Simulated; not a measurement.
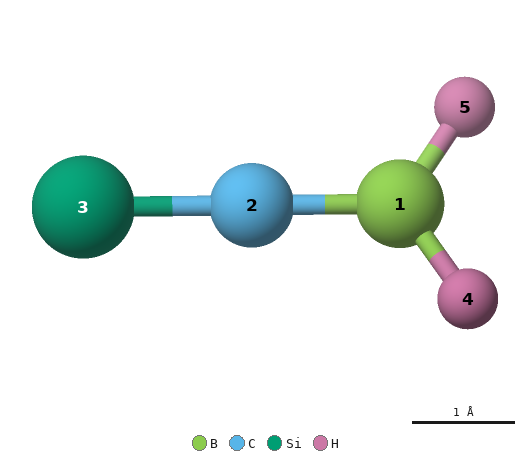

The view is orthographic, and the bar gives the scale. State: charge −1, singlet. Computed geometry: PBE0-D4/def2-TZVPD optimisation. No frequency run is at hand to confirm it as a minimum.

Give an XYZ file in the frame of the picture: x to the right, y up, z towards the viewer, origin at the mean of the atomic positions.

```xyz
5
CH2BSi
B    0.66   0.01  -0.01
C   -0.81  -0.01   0.01
Si  -2.47  -0.03   0.03
H    1.33  -0.93   0.38
H    1.30   0.96  -0.42
```

The PBE0-D4/def2-TZVPD run behind this (5 atoms in its input) took 11 s of wall time on 2 threads of Arm Neoverse V1. The host was shared with other jobs. The program was a development build.
